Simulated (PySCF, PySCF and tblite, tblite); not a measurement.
# C₅H₁₀OS: a path driven as pyramidal inversion, and NMR exchange

Aim: the barrier and rate of pyramidal inversion in C₅H₁₀OS (`O=S1CCCCC1`), and what it does to NMR lines.

Programs: PySCF 2.14.0 with density-fitted response routines of our own, and tblite 0.8.0. All values are computed, except where a source is named. Atoms count from 0 throughout.

### 1 The molecule as given

17 atoms, charge 0, multiplicity 1; geometry from: force field or distance geometry start.

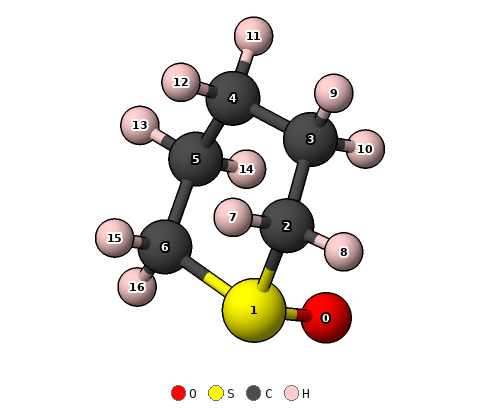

The starting geometry (oxygen red, sulfur yellow, carbon dark grey, hydrogen pink), atoms numbered.

### 2 GFN2-xTB relaxation, start minimum

Job settings and geometry (Å):

```
{"job": {"xc": "GFN2-xTB", "basis": "xTB", "kind": "relax"}, "charge": 0, "multiplicity": 1}
O     -2.149800     0.040000     1.356200
S     -1.904300     0.130300    -0.127600
C     -0.650800     1.418400    -0.402700
C      0.599100     1.215600     0.410500
C      1.322100    -0.088200     0.063200
C      0.437700    -1.319200     0.246900
C     -0.826400    -1.260500    -0.590000
H     -0.426900     1.449800    -1.472700
H     -1.119900     2.373400    -0.139100
H      1.276800     2.050000     0.258000
H      0.354900     1.202300     1.487300
H      2.216900    -0.187200     0.679500
H      1.658700    -0.036400    -0.975800
H      1.020100    -2.210400    -0.035000
H      0.190800    -1.418500     1.314400
H     -0.598700    -1.170600    -1.640300
H     -1.407400    -2.177000    -0.442800
```

Run with:

```sh
$ OMP_NUM_THREADS=1 python ens_run.py task.json out
```

This one command runs the whole study; its stages follow in the order run.

Output:

```text
step      E/eV     max force
  0    -628.78805    2.104
  1    -628.86128    0.856
  2    -628.87248    0.202
  3    -628.87706    0.160
  4    -628.87924    0.169
  5    -628.88202    0.189
  6    -628.88394    0.124
  7    -628.88578    0.116
  8    -628.88781    0.136
  9    -628.89048    0.196
 10    -628.89337    0.207
 11    -628.89597    0.138
 12    -628.89808    0.102
 13    -628.89981    0.086
 14    -628.90108    0.102
 15    -628.90201    0.079
 16    -628.90280    0.073
 17    -628.90350    0.083
 18    -628.90397    0.059
 19    -628.90420    0.034
 20    -628.90433    0.027
 21    -628.90444    0.022
 22    -628.90452    0.020
 23    -628.90458    0.018
 24    -628.90464    0.018
 25    -628.90470    0.019
 26    -628.90477    0.018
 27    -628.90482    0.014
 28    -628.90485    0.014
 29    -628.90489    0.015
 30    -628.90493    0.016
 31    -628.90495    0.010
 32    -628.90496    0.008
 33    -628.90497    0.009
 34    -628.90498    0.009
 35    -628.90499    0.010
 36    -628.90500    0.006
 37    -628.90500    0.006
 38    -628.90501    0.007
 39    -628.90502    0.008
 40    -628.90503    0.008
 41    -628.90504    0.006
 42    -628.90505    0.007
 43    -628.90506    0.006
 44    -628.90506    0.005
 45    -628.90507    0.004
 46    -628.90507    0.003
 47    -628.90507    0.004
 48    -628.90507    0.004
 49    -628.90507    0.003
```

Relaxing gained 0.117 eV and moved the atoms by 0.07 Å on average (rms).

### 3 Relaxed scan, inversion

Job settings and geometry (Å):

```
{"job": {"xc": "GFN2-xTB", "basis": "xTB", "coordinate": [["t", [6, 0, 2, 1], 0.3333333333333333], ["t", [0, 2, 6, 1], 0.3333333333333333], ["t", [2, 6, 0, 1], 0.3333333333333333]], "kind": "drive"}, "charge": 0, "multiplicity": 1}
O     -1.994883     0.032529     1.386797
S     -1.907844     0.125189    -0.071845
C     -0.637698     1.431524    -0.422012
C      0.593755     1.199015     0.429002
C      1.320184    -0.084677     0.036422
C      0.436382    -1.308766     0.260416
C     -0.807263    -1.270519    -0.603643
H     -0.428999     1.390308    -1.489166
H     -1.109333     2.383667    -0.181514
H      1.270077     2.052784     0.339583
H      0.273291     1.128974     1.471864
H      2.227051    -0.181788     0.636175
H      1.619635    -0.032709    -1.014376
H      1.001942    -2.220404     0.052110
H      0.118468    -1.339098     1.305984
H     -0.586114    -1.113957    -1.657496
H     -1.395649    -2.180041    -0.488211
```

Output:

```text
point  coordinate     E/eV
  0     38.600     -628.77345
  1     30.800     -628.36174
  2     21.800     -627.69922
  3     11.700     -626.82275
  4      7.700     -626.44039
  5    -30.300     -628.35357
  6    -38.200     -628.74707
  7    -44.700     -628.87456
```

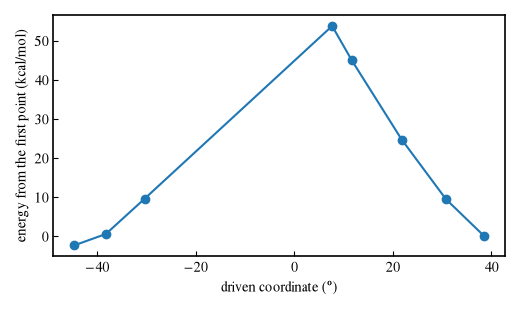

Energy along the scan.

### 4 Nudged elastic band, leg 1

Changed since step 3:

```diff
@@ -1,2 +1,2 @@
-{"job": {"xc": "GFN2-xTB", "basis": "xTB", "coordinate": [["t", [6, 0, 2, 1], 0.3333333333333333], ["t", [0, 2, 6, 1], 0.3333333333333333], ["t", [2, 6, 0, 1], 0.3333333333333333]], "kind": "drive"}, "charge": 0, "multiplicity": 1}
+{"job": {"xc": "GFN2-xTB", "basis": "xTB", "kind": "neb"}, "charge": 0, "multiplicity": 1}
 O     -1.994883     0.032529     1.386797
```

Output:

```text
image   E - E0 / eV
  0       0.0000
  1       0.0013
  2       0.0303
  3       3.7198
  4       4.1919
  5       6.8342
  6       0.0296
```

The run did not converge, so its numbers are no properties of the molecule.

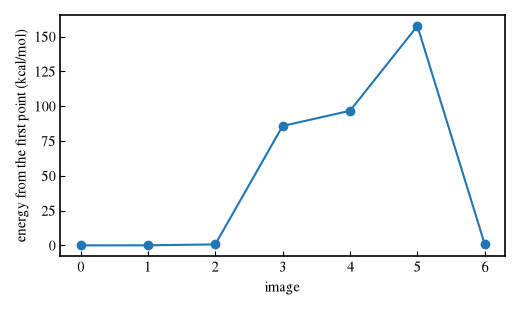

Energy along the band.

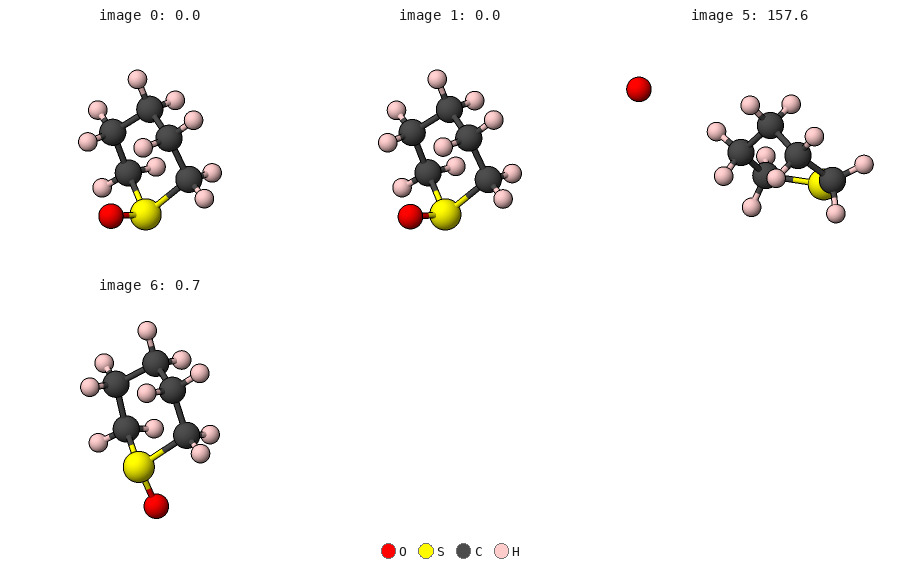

Images along the band, with energies in kcal/mol.

### 5 Saddle search, leg 1

Job settings and geometry (Å):

```
{"job": {"xc": "GFN2-xTB", "basis": "xTB", "kind": "saddle"}, "charge": 0, "multiplicity": 1}
O     -3.217225     0.171852     0.521132
S     -1.806919     0.120811    -0.073230
C     -0.592091     1.524302    -0.235444
C      0.729298     1.226174     0.453817
C      1.355969    -0.084595    -0.048725
C      0.562957    -1.358974     0.284321
C     -0.778952    -1.392146    -0.428707
H     -0.511851     1.501902    -1.313823
H     -1.070259     2.436775     0.108669
H      1.431980     2.044970     0.271443
H      0.568588     1.167029     1.534018
H      2.346029    -0.178344     0.401335
H      1.483300    -0.021040    -1.131296
H      1.158721    -2.229666    -0.006599
H      0.400865    -1.420145     1.364183
H     -0.684609    -1.237029    -1.495030
H     -1.375801    -2.271875    -0.206065
```

Output:

```text
step      E/eV     max force
  0    -626.44039   5.6787
  1    -625.98355   3.5029
  2    -625.98204   2.4222
  3    -626.03260   0.6340
  4    -626.03658   0.5281
  5    -626.04277   0.5180
  6    -626.05633   0.1142
  7    -626.05814   0.0750
  8    -626.05836   0.0117
  9    -626.05838   0.0045
 10    -626.05838   0.0017
lowest wavenumbers (cm-1): -1211.2 93.8 196.7 228.7 268.9 344.3
```

Point group Cs; 1 imaginary mode, 1211i cm⁻¹, carried by S1, O0, C6, C2. Steps downhill from it reached both ends.

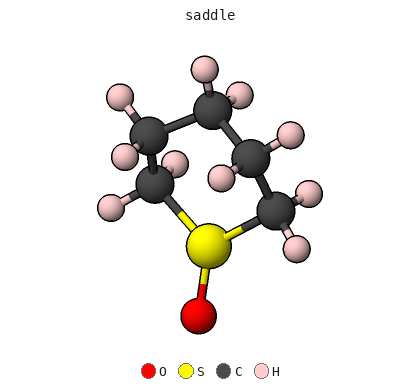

The saddle point.

### 6 Shieldings, start: BP86/pcSseg-1

Job settings and geometry (Å):

```
{"job": {"kind": "nmr", "xc": "BP86", "basis": "pcSseg-1", "pop": false}, "charge": 0, "multiplicity": 1}
O     -1.994883     0.032529     1.386797
S     -1.907844     0.125189    -0.071845
C     -0.637698     1.431524    -0.422012
C      0.593755     1.199015     0.429002
C      1.320184    -0.084677     0.036422
C      0.436382    -1.308766     0.260416
C     -0.807263    -1.270519    -0.603643
H     -0.428999     1.390308    -1.489166
H     -1.109333     2.383667    -0.181514
H      1.270077     2.052784     0.339583
H      0.273291     1.128974     1.471864
H      2.227051    -0.181788     0.636175
H      1.619635    -0.032709    -1.014376
H      1.001942    -2.220404     0.052110
H      0.118468    -1.339098     1.305984
H     -0.586114    -1.113957    -1.657496
H     -1.395649    -2.180041    -0.488211
```

Output:

```text
coarse grid: 14344 points
cycle   1  E = -669.6111627815  dE =  9.463e-01  |g| = 1.066e+00  |ddm| = 3.857e+00
cycle   2  E = -667.3109344372  dE =  2.300e+00  |g| = 3.209e+00  |ddm| = 7.385e+00
cycle   3  E = -669.7452277187  dE = -2.434e+00  |g| = 6.093e-01  |ddm| = 7.135e+00
cycle   4  E = -669.8254877697  dE = -8.026e-02  |g| = 2.895e-01  |ddm| = 1.030e+00
cycle   5  E = -669.8444888683  dE = -1.900e-02  |g| = 5.839e-02  |ddm| = 3.533e-01
cycle   6  E = -669.8452752165  dE = -7.863e-04  |g| = 1.873e-02  |ddm| = 8.755e-02
cycle   7  E = -669.8453491568  dE = -7.394e-05  |g| = 7.074e-03  |ddm| = 2.581e-02
cycle   8  E = -669.8453594106  dE = -1.025e-05  |g| = 1.590e-03  |ddm| = 6.907e-03
cycle   9  E = -669.8453599013  dE = -4.906e-07  |g| = 6.215e-04  |ddm| = 1.602e-03
final grid: 132720 points
cycle  10  E = -669.9245720996  dE = -8.798e-05  |g| = 9.131e-03  |ddm| = 5.530e-02
cycle  11  E = -669.9244791953  dE =  9.290e-05  |g| = 2.287e-02  |ddm| = 3.364e-02
cycle  12  E = -669.9245867102  dE = -1.075e-04  |g| = 3.419e-03  |ddm| = 2.988e-02
cycle  13  E = -669.9245891819  dE = -2.472e-06  |g| = 7.268e-04  |ddm| = 4.204e-03
cycle  14  E = -669.9245892821  dE = -1.002e-07  |g| = 1.560e-04  |ddm| = 1.114e-03
cycle  15  E = -669.9245892871  dE = -5.037e-09  |g| = 4.920e-05  |ddm| = 1.902e-04
cycle  16  E = -669.9245892876  dE = -5.239e-10  |g| = 1.358e-05  |ddm| = 5.237e-05
converged SCF energy = -669.9245892876

GIAO shielding tensors (ppm)
atom      isotropic    diamagn.    paramagn.     s11        s22        s33       span
  0 O      282.530     399.918    -117.388     54.425    305.766    487.398    432.973
  1 S      198.194    1052.577    -854.384      9.765    103.934    480.883    471.118
  2 C      125.261     254.669    -129.408    103.559    121.181    151.043     47.484
  3 C      162.941     248.365     -85.423    146.567    155.982    186.275     39.708
  4 C      149.542     247.666     -98.124    144.161    148.788    155.677     11.516
  5 C      162.942     248.366     -85.424    146.573    155.977    186.277     39.704
  6 C      125.270     254.654    -129.384    103.573    121.184    151.053     47.480
  7 H       29.678      31.944      -2.265     26.864     28.229     33.942      7.078
  8 H       29.049      30.161      -1.112     25.130     27.409     34.607      9.477
  9 H       30.114      29.682       0.432     24.543     28.017     37.782     13.238
 10 H       28.804      30.908      -2.104     25.476     28.191     32.747      7.271
 11 H       29.891      29.992      -0.101     25.403     27.873     36.397     10.994
 12 H       30.463      31.348      -0.885     26.985     28.847     35.558      8.573
 13 H       30.114      29.683       0.430     24.543     28.017     37.781     13.238
 14 H       28.804      30.908      -2.104     25.475     28.190     32.746      7.271
 15 H       29.679      31.942      -2.263     26.864     28.229     33.943      7.079
 16 H       29.050      30.161      -1.111     25.131     27.411     34.609      9.478
```

Run time: 38 s. Hardware: 1 thread of Arm Neoverse V1, shared host; peak memory 0.63 GiB.

In short: HOMO -5.30 eV, LUMO 0.13 eV; dipole 3.41 D.

### 7 Shieldings, saddle of leg 1: BP86/pcSseg-1

Job settings and geometry (Å):

```
{"job": {"kind": "nmr", "xc": "BP86", "basis": "pcSseg-1", "pop": false}, "charge": 0, "multiplicity": 1}
O     -3.186877     0.186796     0.256340
S     -1.711696     0.115423    -0.091452
C     -0.583628     1.573715    -0.212684
C      0.721997     1.204139     0.459215
C      1.333347    -0.077796    -0.112300
C      0.559723    -1.335605     0.291637
C     -0.776580    -1.445598    -0.411853
H     -0.448154     1.798222    -1.270099
H     -1.104824     2.388102     0.283261
H      1.420741     2.034162     0.322158
H      0.555211     1.076068     1.530003
H      2.356363    -0.167564     0.257486
H      1.376688    -0.008709    -1.201212
H      1.148760    -2.222335     0.041215
H      0.401646    -1.328721     1.371346
H     -0.661819    -1.545100    -1.490626
H     -1.400898    -2.245199    -0.022436
```

Output:

```text
coarse grid: 14344 points
cycle   1  E = -669.5613165563  dE =  9.050e-01  |g| = 9.945e-01  |ddm| = 3.848e+00
cycle   2  E = -666.0427912368  dE =  3.519e+00  |g| = 3.369e+00  |ddm| = 1.019e+01
cycle   3  E = -669.6492881207  dE = -3.606e+00  |g| = 6.696e-01  |ddm| = 1.002e+01
cycle   4  E = -669.7542539169  dE = -1.050e-01  |g| = 2.723e-01  |ddm| = 9.869e-01
cycle   5  E = -669.7712801882  dE = -1.703e-02  |g| = 5.994e-02  |ddm| = 3.655e-01
cycle   6  E = -669.7719461560  dE = -6.660e-04  |g| = 3.205e-02  |ddm| = 2.639e-01
cycle   7  E = -669.7722853255  dE = -3.392e-04  |g| = 6.720e-03  |ddm| = 1.355e-01
cycle   8  E = -669.7722977195  dE = -1.239e-05  |g| = 2.306e-03  |ddm| = 2.454e-02
cycle   9  E = -669.7722990794  dE = -1.360e-06  |g| = 7.364e-04  |ddm| = 6.665e-03
final grid: 132720 points
cycle  10  E = -669.8518540440  dE = -6.847e-05  |g| = 1.046e-02  |ddm| = 4.662e-02
cycle  11  E = -669.8517316555  dE =  1.224e-04  |g| = 2.615e-02  |ddm| = 3.646e-02
cycle  12  E = -669.8518732249  dE = -1.416e-04  |g| = 4.080e-03  |ddm| = 3.251e-02
cycle  13  E = -669.8518768756  dE = -3.651e-06  |g| = 7.089e-04  |ddm| = 6.241e-03
cycle  14  E = -669.8518770338  dE = -1.582e-07  |g| = 1.050e-04  |ddm| = 1.427e-03
cycle  15  E = -669.8518770363  dE = -2.438e-09  |g| = 3.882e-05  |ddm| = 2.510e-04
cycle  16  E = -669.8518770366  dE = -3.415e-10  |g| = 1.671e-05  |ddm| = 1.165e-04
converged SCF energy = -669.8518770366

GIAO shielding tensors (ppm)
atom      isotropic    diamagn.    paramagn.     s11        s22        s33       span
  0 O      327.144     395.545     -68.401     48.223    111.805    821.405    773.182
  1 S      305.487    1054.420    -748.933    119.096    337.478    459.888    340.792
  2 C      112.622     252.946    -140.324     69.398    113.954    154.514     85.116
  3 C      147.081     247.916    -100.834    138.917    147.267    155.060     16.143
  4 C      152.062     248.769     -96.707    143.324    150.436    162.427     19.103
  5 C      147.087     247.916    -100.830    138.921    147.265    155.074     16.152
  6 C      112.622     252.944    -140.322     69.398    113.951    154.518     85.120
  7 H       26.798      30.278      -3.480     22.453     26.575     31.365      8.912
  8 H       27.732      29.162      -1.429     24.929     26.241     32.027      7.097
  9 H       29.770      29.152       0.618     24.860     27.414     37.036     12.176
 10 H       29.314      30.758      -1.444     26.904     27.574     33.463      6.559
 11 H       29.952      30.133      -0.181     25.405     28.153     36.299     10.894
 12 H       30.910      31.742      -0.832     28.513     28.818     35.399      6.886
 13 H       29.770      29.152       0.618     24.860     27.414     37.037     12.176
 14 H       29.314      30.757      -1.443     26.904     27.574     33.464      6.560
 15 H       26.798      30.278      -3.480     22.453     26.576     31.366      8.912
 16 H       27.733      29.162      -1.429     24.929     26.242     32.027      7.098
```

Wall time 37 s (1 thread of Arm Neoverse V1, shared host); peak memory 0.64 GiB.

In short: HOMO -3.42 eV, LUMO -1.68 eV; dipole 5.11 D.

### 8 Shieldings, end: BP86/pcSseg-1

Job settings and geometry (Å):

```
{"job": {"kind": "nmr", "xc": "BP86", "basis": "pcSseg-1", "pop": false}, "charge": 0, "multiplicity": 1}
O     -3.013809     0.218209    -0.349944
S     -1.798891     0.086057     0.456227
C     -0.648428     1.410493    -0.137406
C      0.731655     1.193784     0.452047
C      1.380450    -0.082408    -0.078376
C      0.570187    -1.324426     0.284682
C     -0.821344    -1.284477    -0.316335
H     -0.647899     1.383972    -1.226154
H     -1.080090     2.355425     0.191304
H      1.368191     2.049713     0.213751
H      0.648366     1.134925     1.540024
H      2.385984    -0.174736     0.336420
H      1.475452    -0.016531    -1.164929
H      1.094883    -2.215316    -0.069780
H      0.485967    -1.399373     1.371542
H     -0.807879    -1.115227    -1.392063
H     -1.372751    -2.201658    -0.111124
```

Output:

```text
coarse grid: 14344 points
cycle   1  E = -669.6109073443  dE =  9.384e-01  |g| = 1.062e+00  |ddm| = 3.865e+00
cycle   2  E = -667.3406142214  dE =  2.270e+00  |g| = 3.140e+00  |ddm| = 7.659e+00
cycle   3  E = -669.7242303675  dE = -2.384e+00  |g| = 6.666e-01  |ddm| = 7.425e+00
cycle   4  E = -669.8260011410  dE = -1.018e-01  |g| = 2.656e-01  |ddm| = 1.070e+00
cycle   5  E = -669.8418735837  dE = -1.587e-02  |g| = 6.066e-02  |ddm| = 3.263e-01
cycle   6  E = -669.8426554873  dE = -7.819e-04  |g| = 2.375e-02  |ddm| = 1.025e-01
cycle   7  E = -669.8427905640  dE = -1.351e-04  |g| = 7.774e-03  |ddm| = 3.562e-02
cycle   8  E = -669.8428030368  dE = -1.247e-05  |g| = 2.068e-03  |ddm| = 8.973e-03
cycle   9  E = -669.8428038456  dE = -8.088e-07  |g| = 7.708e-04  |ddm| = 1.941e-03
final grid: 132720 points
cycle  10  E = -669.9217091657  dE = -7.140e-05  |g| = 1.127e-02  |ddm| = 4.566e-02
cycle  11  E = -669.9215481221  dE =  1.610e-04  |g| = 2.957e-02  |ddm| = 4.687e-02
cycle  12  E = -669.9217321778  dE = -1.841e-04  |g| = 3.894e-03  |ddm| = 4.066e-02
cycle  13  E = -669.9217354179  dE = -3.240e-06  |g| = 7.506e-04  |ddm| = 4.194e-03
cycle  14  E = -669.9217354820  dE = -6.417e-08  |g| = 1.512e-04  |ddm| = 1.371e-03
cycle  15  E = -669.9217354867  dE = -4.697e-09  |g| = 5.402e-05  |ddm| = 2.173e-04
cycle  16  E = -669.9217354874  dE = -6.703e-10  |g| = 1.406e-05  |ddm| = 6.257e-05
converged SCF energy = -669.9217354874

GIAO shielding tensors (ppm)
atom      isotropic    diamagn.    paramagn.     s11        s22        s33       span
  0 O      239.006     393.994    -154.988     36.646    273.167    407.204    370.559
  1 S      142.323    1052.116    -909.792    -48.284     10.621    464.633    512.917
  2 C      115.925     253.504    -137.579     83.874    112.262    151.639     67.766
  3 C      154.013     248.934     -94.921    143.984    148.769    169.285     25.301
  4 C      149.939     247.821     -97.882    143.372    150.214    156.232     12.860
  5 C      154.008     248.934     -94.926    143.978    148.756    169.291     25.314
  6 C      115.917     253.507    -137.591     83.866    112.263    151.621     67.754
  7 H       29.308      32.014      -2.706     26.994     28.259     32.671      5.677
  8 H       28.469      30.302      -1.833     25.590     27.466     32.350      6.760
  9 H       29.634      29.275       0.359     24.289     27.864     36.750     12.460
 10 H       30.198      30.469      -0.271     26.905     28.539     35.150      8.245
 11 H       29.979      29.713       0.266     25.604     28.031     36.303     10.699
 12 H       30.468      31.319      -0.851     27.315     28.416     35.674      8.359
 13 H       29.634      29.278       0.356     24.288     27.864     36.750     12.462
 14 H       30.199      30.472      -0.273     26.905     28.541     35.152      8.247
 15 H       29.308      32.015      -2.707     26.993     28.258     32.673      5.681
 16 H       28.468      30.302      -1.834     25.591     27.463     32.349      6.759
```

Run time: 36 s. Hardware: 1 thread of Arm Neoverse V1, shared host; peak memory 0.64 GiB.

Key values: HOMO -5.23 eV, LUMO -0.18 eV; dipole 4.07 D.

(Continued in part 2 of 2.)
